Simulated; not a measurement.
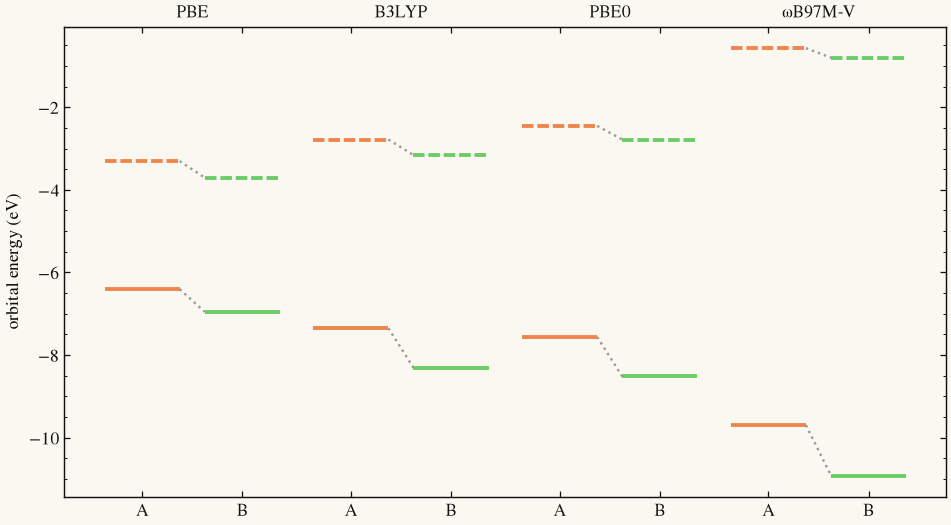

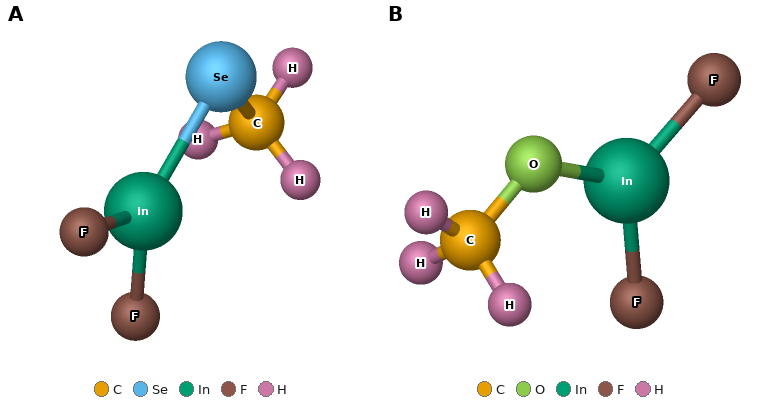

One change: A, CH₃F₂InSe (SMILES C[Se][In]([F])[F]), becomes B, CH₃F₂InO (SMILES C[O][In]([F])[F]). CH₃Se (bound through Se) on In is replaced by CH₃O (bound through O). HOMO (solid) and LUMO (dashed) computed in def2-TZVPP at PBE0-D4/def2-TZVP geometries, both minima by their frequencies, gas phase.

Question: What does the change do to HOMO and LUMO?

Answer: PBE: the HOMO falls by 0.55 eV, the LUMO falls by 0.40 eV, and the separation goes from 3.10 to 3.25 eV. B3LYP: the HOMO falls by 0.96 eV, the LUMO falls by 0.38 eV, and the separation goes from 4.57 to 5.15 eV. PBE0: the HOMO falls by 0.96 eV, the LUMO falls by 0.33 eV, and the separation goes from 5.11 to 5.74 eV. ωB97M-V: the HOMO falls by 1.22 eV, the LUMO falls by 0.23 eV, and the separation goes from 9.13 to 10.11 eV.

Question: Do the functionals agree on the effect?

Answer: They agree on the direction for both levels; the HOMO shift lies between −1.22 and −0.55 eV and the LUMO shift between −0.40 and −0.23 eV, while the separations themselves differ by up to 6.9 eV between functionals.

Known limits of this run: core potentials past krypton; spin-orbit coupling is left out, and with In it can shift these values; one conformer of each flexible molecule.
